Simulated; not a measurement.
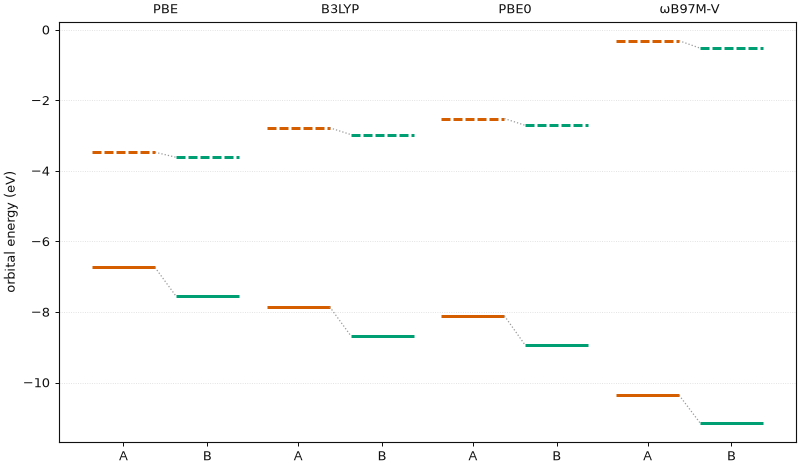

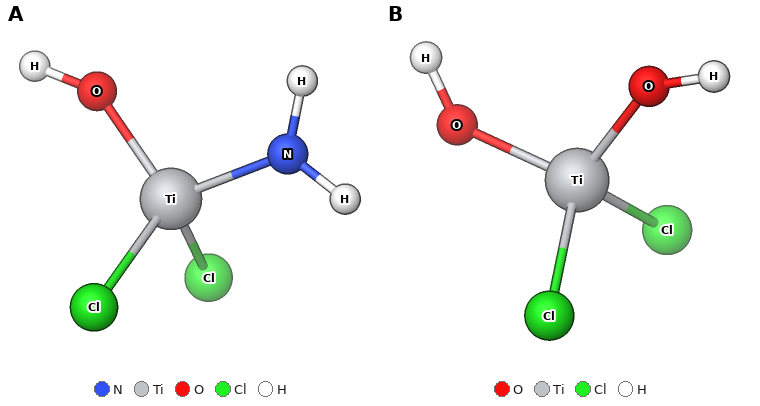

One change: A, TiNH₃OCl₂ (SMILES [NH2][Ti]([OH])([Cl])[Cl]), becomes B, TiH₂O₂Cl₂ (SMILES [OH][Ti]([OH])([Cl])[Cl]). NH₂ on Ti is replaced by OH. HOMO (solid) and LUMO (dashed) computed in def2-TZVPP at PBE0-D4/def2-TZVP geometries, both minima by their frequencies, gas phase.

Q: What does the change do to HOMO and LUMO?

A: PBE: the HOMO falls by 0.81 eV, the LUMO falls by 0.14 eV, and the separation goes from 3.26 to 3.93 eV. B3LYP: the HOMO falls by 0.81 eV, the LUMO falls by 0.19 eV, and the separation goes from 5.07 to 5.70 eV. PBE0: the HOMO falls by 0.84 eV, the LUMO falls by 0.19 eV, and the separation goes from 5.59 to 6.24 eV. ωB97M-V: the HOMO falls by 0.79 eV, the LUMO falls by 0.21 eV, and the separation goes from 10.05 to 10.62 eV.

Q: Do the functionals agree on the effect?

A: They agree on the direction for both levels; the HOMO shift lies between −0.84 and −0.79 eV and the LUMO shift between −0.21 and −0.14 eV, while the separations themselves differ by up to 6.8 eV between functionals.
